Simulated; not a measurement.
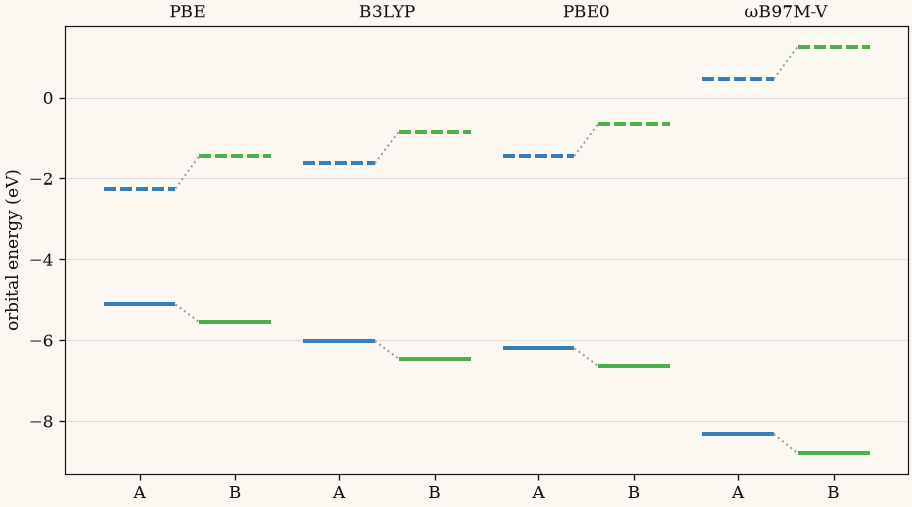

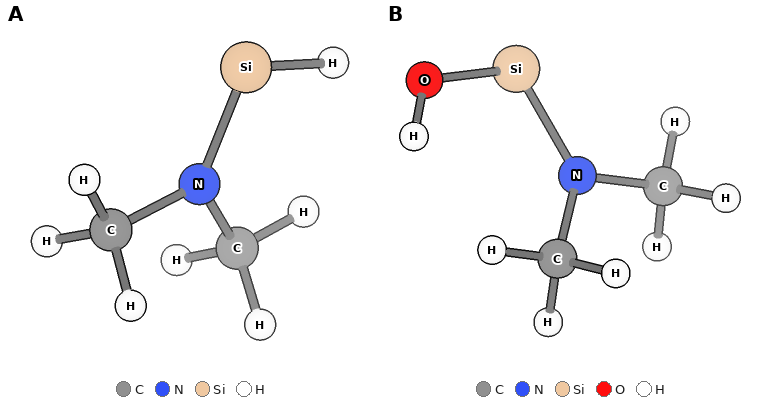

One change: A, C₂H₇NSi (SMILES CN(C)[SiH]), becomes B, C₂H₇NOSi (SMILES CN(C)[Si]O). H on Si is replaced by OH. HOMO (solid) and LUMO (dashed) computed in def2-TZVPP at PBE0-D4/def2-TZVP geometries, both minima by their frequencies, gas phase. Empty levels above zero depend strongly on the basis.

Q: What does the change do to HOMO and LUMO?

A: PBE: the HOMO falls by 0.44 eV, the LUMO rises by 0.81 eV, and the separation goes from 2.87 to 4.11 eV. B3LYP: the HOMO falls by 0.44 eV, the LUMO rises by 0.79 eV, and the separation goes from 4.39 to 5.62 eV. PBE0: the HOMO falls by 0.44 eV, the LUMO rises by 0.80 eV, and the separation goes from 4.75 to 5.99 eV. ωB97M-V: the HOMO falls by 0.48 eV, the LUMO rises by 0.80 eV, and the separation goes from 8.78 to 10.06 eV.

Q: Do the functionals agree on the effect?

A: They agree on the direction for both levels; the HOMO shift lies between −0.48 and −0.44 eV and the LUMO shift between 0.79 and 0.81 eV, while the separations themselves differ by up to 6.0 eV between functionals.

Known limits of this run: one conformer of each flexible molecule.
